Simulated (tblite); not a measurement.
# Run report: C2H11NOSi2, geometry relaxation (part 1 of 2)

The run: geometry relaxation of C2H11NOSi2, SMILES COC[SiH2][SiH2]N. Method and program: GFN2-xTB geometry optimisation, gas phase (tblite 0.8.0).

It belongs to a series of runs on one base structure; here: H on Si replaced by CH2OCH3.

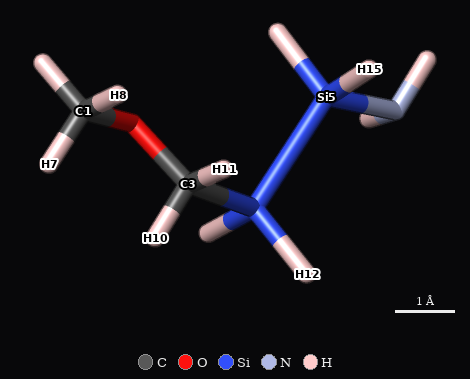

Fig. 1: The starting structure (stick view, seen at a tilt; atoms are numbered from 1 in the order of the input). Bond lengths as drawn: C–H 1.09 to 1.11 Å, C–O 1.42 to 1.43 Å, C–Si 1.87 Å, H–N 1.02 Å, H–Si 1.47 to 1.49 Å, N–Si 1.71 Å and Si–Si 2.32 Å.

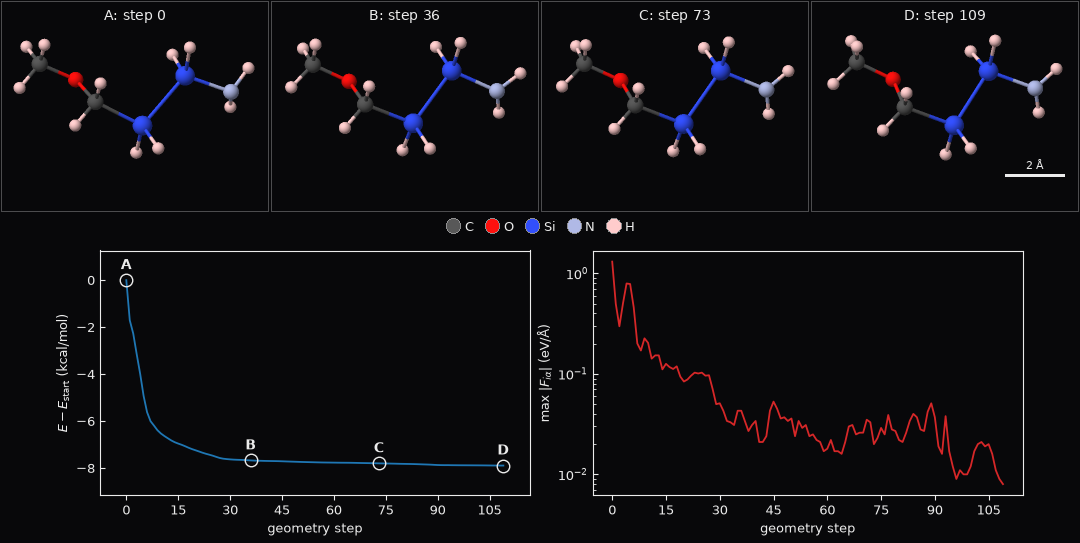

Fig. 2: Frames of the relaxation (ball-and-stick view, seen at a tilt) above the curves, on which the letters mark them (steps are counted from 0).

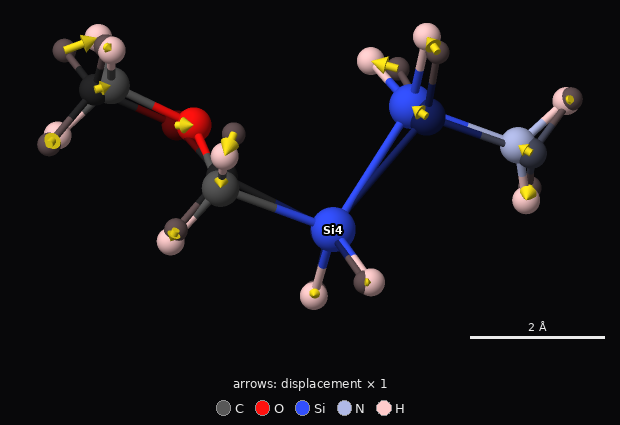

Fig. 3: Start (faint) and end (solid) with the displacements as yellow arrows, at true length (ball-and-stick view, seen at a tilt). The two geometries are laid on each other by the best rigid fit. The atom that moves furthest after the best rigid fit is H9 (0.55 Å). By element the largest moves are H 0.55 Å, O 0.30 Å, Si 0.29 Å, C 0.25 Å, N 0.24 Å. Distances before and after: C3–Si4 1.875 → 1.906 Å, Si5–N6 1.707 → 1.730 Å, C1–O2 1.418 → 1.401 Å, Si4–Si5 2.321 → 2.305 Å. Among the angles that change: O2–C3–Si4 116.4° → 104.1°, Si5–N6–H16 109.3° → 119.2°, N6–Si5–H14 104.3° → 113.4°. After 109 geometry steps the energy has fallen by 7.89 kcal/mol. The largest force component goes from 1.3 to 0.008 eV/Å. (Atoms are counted from 1 in the order of the input.)

These pictures come from the run below.

Input file
```
{"job": {"kind": "relax", "xc": "GFN2-xTB", "basis": "xTB"}, "charge": 0, "multiplicity": 1}
C     -2.701300     0.077600     1.580000
O     -1.498200     0.472900     0.943000
C     -1.344000    -0.122600    -0.345800
Si     0.184400     0.368600    -1.313700
Si     2.024100    -0.317600    -0.076500
N      3.511700    -0.069000    -0.876900
H     -3.567900     0.419500     0.988100
H     -2.736900    -1.000600     1.716500
H     -2.749400     0.550400     2.566500
H     -2.227000     0.167200    -0.947700
H     -1.374000    -1.211800    -0.242600
H      0.158600    -0.311900    -2.636300
H      0.221700     1.834000    -1.542100
H      2.162700     0.426100     1.186100
H      1.963600    -1.756800     0.215700
H      3.701000     0.930800    -0.931700
H      4.263800    -0.444800    -0.292400
```

The first line tells a small driver script what to run in tblite; the rest is the geometry in Å.

Launched with:
```bash
OMP_NUM_THREADS=1 python <driver script> task.json out
```

Output
```
step      E/eV     max force
  0    -552.70327    1.409
  1    -552.77734    0.531
  2    -552.80177    0.393
  3    -552.83972    0.555
  4    -552.87599    0.835
  5    -552.91691    0.819
  6    -552.94691    0.475
  7    -552.96353    0.237
  8    -552.97173    0.208
  9    -552.98023    0.251
 10    -552.98627    0.221
 11    -552.99094    0.185
 12    -552.99507    0.168
 13    -552.99911    0.162
 14    -553.00238    0.115
 15    -553.00487    0.131
 16    -553.00713    0.122
 17    -553.00974    0.125
 18    -553.01258    0.119
 19    -553.01509    0.104
 20    -553.01723    0.096
 21    -553.01941    0.123
 22    -553.02168    0.127
 23    -553.02368    0.113
 24    -553.02541    0.106
 25    -553.02725    0.106
 26    -553.02942    0.108
 27    -553.03146    0.116
 28    -553.03275    0.085
 29    -553.03349    0.067
 30    -553.03404    0.065
 31    -553.03448    0.057
 32    -553.03477    0.042
 33    -553.03498    0.045
 34    -553.03524    0.046
 35    -553.03562    0.047
 36    -553.03602    0.051
 37    -553.03632    0.040
 38    -553.03652    0.034
 39    -553.03669    0.032
 40    -553.03686    0.036
 41    -553.03700    0.025
 42    -553.03710    0.028
 43    -553.03720    0.028
 44    -553.03734    0.043
 45    -553.03755    0.053
 46    -553.03779    0.046
 47    -553.03802    0.041
 48    -553.03823    0.040
 49    -553.03845    0.040
 50    -553.03867    0.042
 51    -553.03886    0.029
 52    -553.03902    0.035
 53    -553.03917    0.030
 54    -553.03933    0.033
 55    -553.03950    0.031
 56    -553.03966    0.027
 57    -553.03978    0.025
 58    -553.03986    0.024
 59    -553.03993    0.021
 60    -553.04003    0.022
 61    -553.04012    0.026
 62    -553.04019    0.021
 63    -553.04023    0.021
 64    -553.04027    0.020
 65    -553.04034    0.024
 66    -553.04046    0.032
 67    -553.04061    0.032
 68    -553.04075    0.026
 69    -553.04086    0.027
 70    -553.04097    0.031
 71    -553.04110    0.035
 72    -553.04124    0.033
 73    -553.04138    0.024
 74    -553.04150    0.028
 75    -553.04162    0.031
 76    -553.04175    0.027
 77    -553.04189    0.042
 78    -553.04204    0.035
 79    -553.04221    0.033
 80    -553.04233    0.024
 81    -553.04244    0.025
 82    -553.04254    0.030
 83    -553.04268    0.042
 84    -553.04288    0.044
 85    -553.04310    0.044
 86    -553.04332    0.035
 87    -553.04353    0.036
 88    -553.04379    0.045
 89    -553.04415    0.054
 90    -553.04447    0.040
 91    -553.04463    0.023
 92    -553.04470    0.019
 93    -553.04467    0.045
 94    -553.04479    0.018
 95    -553.04483    0.013
 96    -553.04490    0.013
 97    -553.04493    0.015
 98    -553.04496    0.014
 99    -553.04499    0.012
100    -553.04502    0.014
101    -553.04506    0.018
102    -553.04509    0.022
103    -553.04513    0.024
104    -553.04520    0.023
105    -553.04528    0.020
106    -553.04535    0.016
107    -553.04539    0.013
108    -553.04542    0.012
109    -553.04545    0.009
```

Trajectory as extended XYZ (Å, eV, eV/Å), 13 of the 110 frames kept, from step=0 to step=109
```
17
Properties=species:S:1:pos:R:3:forces:R:3 step=0 energy=-552.70327
C    -2.7013    0.0776    1.5800    0.1960   0.5400  -0.1950
O    -1.4982    0.4729    0.9430    0.1230  -0.1820  -0.0720
C    -1.3440   -0.1226   -0.3458   -1.1930   0.1700   0.2650
Si    0.1844    0.3686   -1.3137    1.3120   0.3600  -0.0780
Si    2.0241   -0.3176   -0.0765   -1.3030  -0.1150   0.5250
N     3.5117   -0.0690   -0.8769    1.2390   0.4330   0.1490
H    -3.5679    0.4195    0.9881    0.0950  -0.1980   0.0960
H    -2.7369   -1.0006    1.7165   -0.0610  -0.2610  -0.0920
H    -2.7494    0.5504    2.5665    0.2080   0.0300  -0.2310
H    -2.2270    0.1672   -0.9477    0.0020  -0.2060   0.0450
H    -1.3740   -1.2118   -0.2426   -0.0670  -0.1700  -0.0050
H     0.1586   -0.3119   -2.6363   -0.2490   0.1910   0.2450
H     0.2217    1.8340   -1.5421   -0.2110  -0.2440  -0.0600
H     2.1627    0.4261    1.1861   -0.2510  -0.1130   0.2740
H     1.9636   -1.7568    0.2157    0.1130   0.0040   0.0690
H     3.7010    0.9308   -0.9317    0.1220  -0.2930  -0.3700
H     4.2638   -0.4448   -0.2924   -0.0750   0.0560  -0.5640
17
Properties=species:S:1:pos:R:3:forces:R:3 step=9 energy=-552.98023
C    -2.6602    0.0917    1.5531   -0.0130   0.0190   0.0190
O    -1.4798    0.4568    0.8893   -0.0090   0.0020   0.0760
C    -1.3951   -0.1340   -0.3892    0.0020  -0.0270   0.0260
Si    0.2221    0.3955   -1.2459    0.2260   0.0300  -0.1050
Si    2.0259   -0.3040    0.0431   -0.1630   0.0820  -0.0110
N     3.5228   -0.0236   -0.7818   -0.1210  -0.0670  -0.0380
H    -3.5450    0.4062    0.9825    0.0060   0.0520   0.0210
H    -2.7247   -0.9983    1.6895    0.0760   0.0620   0.0450
H    -2.6537    0.5892    2.5214    0.0000  -0.0300   0.0010
H    -2.2859    0.1338   -0.9683   -0.0370   0.0540  -0.1460
H    -1.4182   -1.2260   -0.2796   -0.0120  -0.1460  -0.0420
H     0.0822   -0.2452   -2.5686    0.0680  -0.0260  -0.0070
H     0.1482    1.8324   -1.5716   -0.0350  -0.0440   0.1140
H     2.0251    0.3680    1.3593   -0.0230  -0.1090   0.0440
H     2.0145   -1.7664    0.2578    0.0850   0.1560   0.0270
H     3.7644    0.9075   -1.0762   -0.0730   0.0460  -0.0390
H     4.3502   -0.4714   -0.4246    0.0230  -0.0540   0.0140
17
Properties=species:S:1:pos:R:3:forces:R:3 step=18 energy=-553.01258
C    -2.6354    0.1032    1.5521   -0.0640  -0.0330   0.0180
O    -1.4619    0.4420    0.8608   -0.0630   0.0300   0.0560
C    -1.3925   -0.1538   -0.4185    0.0010  -0.0150   0.0160
Si    0.2340    0.3887   -1.2487    0.0980  -0.0020  -0.0240
Si    2.0054   -0.2751    0.0817   -0.0570  -0.0610  -0.0120
N     3.4784   -0.0174   -0.7867   -0.0820  -0.0080   0.0080
H    -3.5323    0.4204    1.0043    0.0220   0.0530  -0.0640
H    -2.7079   -0.9822    1.7063    0.0620   0.0000   0.0220
H    -2.6192    0.6061    2.5182    0.1080   0.0030  -0.0320
H    -2.2610    0.1380   -1.0197   -0.0990   0.0570  -0.0230
H    -1.4417   -1.2450   -0.3174    0.0040  -0.1190  -0.0090
H     0.1375   -0.2486   -2.5797    0.0680   0.0490   0.0350
H     0.1152    1.8334   -1.5090    0.0070  -0.0200   0.0110
H     1.9798    0.3141    1.4354    0.0290   0.0440  -0.0180
H     2.0645   -1.7285    0.2945   -0.0200  -0.0410   0.0220
H     3.7208    0.8976   -1.1263   -0.0340   0.0510  -0.0090
H     4.3091   -0.4809   -0.4570    0.0210   0.0130   0.0040
17
Properties=species:S:1:pos:R:3:forces:R:3 step=27 energy=-553.03146
C    -2.6033    0.1136    1.5428   -0.0040  -0.0370   0.0580
O    -1.4419    0.4145    0.8190   -0.0160   0.0500   0.0590
C    -1.4098   -0.1831   -0.4604    0.0240   0.0070   0.0180
Si    0.2401    0.3743   -1.2255    0.0640  -0.0010  -0.0970
Si    1.9767   -0.3049    0.1272   -0.0090  -0.0100  -0.0240
N     3.4112   -0.0117   -0.7887   -0.0120  -0.0310  -0.0160
H    -3.5076    0.4435    1.0112    0.0680  -0.0010   0.0170
H    -2.6822   -0.9657    1.7294   -0.0210  -0.0220  -0.0350
H    -2.5297    0.6312    2.4971   -0.0070   0.0510   0.0050
H    -2.2771    0.1417   -1.0454   -0.0610  -0.0030  -0.0600
H    -1.4762   -1.2738   -0.3631   -0.0310  -0.0800  -0.0290
H     0.2585   -0.2077   -2.5811   -0.0240   0.0050  -0.0030
H     0.1085    1.8225   -1.4488    0.0140   0.0200   0.0160
H     1.9770    0.3151    1.4640    0.0170   0.0170   0.0470
H     2.0698   -1.7553    0.3535   -0.0300  -0.0010   0.0220
H     3.6116    0.9052   -1.1501   -0.0370   0.0360   0.0000
H     4.2673   -0.4473   -0.4909    0.0650   0.0020   0.0220
```

Cost: the GFN2-xTB geometry optimisation behind this (17 atoms in its input) took 1.1 s of wall time on one thread of Arm Neoverse N1, with a peak memory of 0.18 GiB. The host was shared with other jobs, which can slow a run.
